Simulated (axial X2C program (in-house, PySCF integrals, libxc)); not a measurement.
**Relativistic diatomic calculation for BaTi**

- system: BaTi, single determinant with Ω = 4.
- method: HF, two-component X2C with atomic mean-field Coulomb and Gaunt terms, Ba dyall-cv3z, Ti dyall-cv3z (cores contracted) (axial X2C program (in-house, PySCF integrals, libxc))

Input file:
```
{"zs": [56, 22], "q": 0, "bas": ["dyall-cv3z", "dyall-cv3z"], "levels": ["PBE0", "HF", "PBE50"], "cc": true, "r0": 3.32, "thr": -1.0, "nmax": 90, "npts": 10, "nst": 2, "ntry": 6}
```

The line is the task of a batch: nuclear charges, charge, bases, the levels to run, a first guess of the distance and further settings. This report covers HF with spin-orbit coupling. The log is that of the reference distance 3.375 Å.

Hardware: 1 thread of Arm Neoverse V1, 24 GiB of memory available, shared host.

The run was one of a batch that the task file lists, launched with:
```bash
python <driver script> task.json out
```

Output:
```
two-component X2C + atomic mean field  HF
basis functions 261  fitting functions 1374  grid points 5808
iter        total energy     max residual
   1      -8980.847209312     5.03e-01
   2      -8980.876478414     1.05e-02
   3      -8980.880361610     7.67e-03
   4      -8980.882304296     5.78e-03
   5      -8980.883653559     4.05e-03
   6      -8980.884722277     2.33e-03
   7      -8980.885317392     1.81e-03
   8      -8980.885777889     1.30e-03
   9      -8980.886044432     8.85e-04
  10      -8980.886269288     7.40e-04
  11      -8980.886438166     6.21e-04
  12      -8980.886542065     5.15e-04
  13      -8980.886629269     4.26e-04
  14      -8980.886693888     3.86e-04
  15      -8980.886739563     3.30e-04
  16      -8980.886794723     2.94e-04
  17      -8980.886822020     2.22e-04
  18      -8980.886849759     2.19e-04
  19      -8980.886865191     1.87e-04
  20      -8980.886873880     1.53e-04
  21      -8980.886878392     9.97e-05
  22      -8980.886881456     7.96e-05
  23      -8980.886883378     7.79e-05
  24      -8980.886884808     7.63e-05
  25      -8980.886886087     7.47e-05
  26      -8980.886887292     7.33e-05
  27      -8980.886888261     7.30e-05
  28      -8980.886889476     7.35e-05
  29      -8980.886890431     7.34e-05
  30      -8980.886892015     7.51e-05
  31      -8980.886892994     7.44e-05
  32      -8980.886894618     7.61e-05
  33      -8980.886896151     7.69e-05
  34      -8980.886897189     7.62e-05
  35      -8980.886899163     7.86e-05
  36      -8980.886900566     7.79e-05
  37      -8980.886902335     7.87e-05
  38      -8980.886902817     7.58e-05
  39      -8980.886905660     8.09e-05
  40      -8980.886907600     7.93e-05
  41      -8980.886908502     7.64e-05
  42      -8980.886912014     8.21e-05
  43      -8980.886916904     8.64e-05
  44      -8980.886920144     8.19e-05
  45      -8980.886921907     7.71e-05
  46      -8980.886923747     7.55e-05
  47      -8980.886927230     7.80e-05
  48      -8980.886930294     7.53e-05
  49      -8980.886933062     7.23e-05
  50      -8980.886935537     6.99e-05
  51      -8980.886940735     8.37e-05
  52      -8980.886944154     6.79e-05
  53      -8980.886947715     7.01e-05
  54      -8980.886950266     5.93e-05
  55      -8980.886952938     5.74e-05
  56      -8980.886954557     5.24e-05
  57      -8980.886955911     4.99e-05
  58      -8980.886959187     6.58e-05
  59      -8980.886960879     4.60e-05
  60      -8980.886963216     5.15e-05
  61      -8980.886964801     4.14e-05
  62      -8980.886966536     4.72e-05
  63      -8980.886968664     5.11e-05
  64      -8980.886970515     4.65e-05
  65      -8980.886971986     4.13e-05
  66      -8980.886973438     4.11e-05
  67      -8980.886974767     3.84e-05
  68      -8980.886976446     5.69e-05
  69      -8980.886976988     3.28e-05
  70      -8980.886977061     2.88e-05
  71      -8980.886978572     4.42e-05
  72      -8980.886979787     4.10e-05
  73      -8980.886980646     3.42e-05
  74      -8980.886981573     3.45e-05
  75      -8980.886981995     2.88e-05
  76      -8980.886982412     2.58e-05
  77      -8980.886983247     2.79e-05
  78      -8980.886983749     2.40e-05
  79      -8980.886984430     2.64e-05
  80      -8980.886985062     2.72e-05
NOT converged
one-electron -12646.91161830  Coulomb 3716.65982317  exact exchange -238.35074168  xc functional 0.00000000  nuclear repulsion 193.16928114  atomic mean-field constant -5.45372940
```

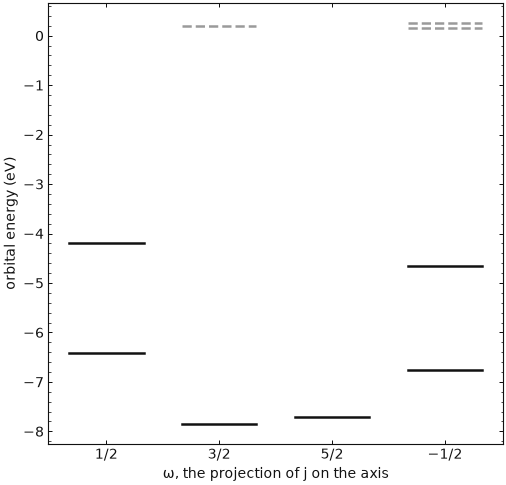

Orbital energies near the frontier at 3.38 Å, filled (solid) and empty (dashed). The highest filled spinor (1/2; 39 % Ba p, 38 % Ba s) lies at −4.20 eV, the lowest empty one (−1/2; 40 % Ba p, 30 % Ti p) at 0.15 eV.

Outcome:

```
 quantity                        value
  outcome  3 of 5 points not converged
wall time                         49 s
```

What went wrong:

3 of the 5 points of the curve did not converge at the level reported and have no energy. The log shown is that of a point that failed. The curve is incomplete. Hartree–Fock lacks correlation, so it usually binds too weakly.
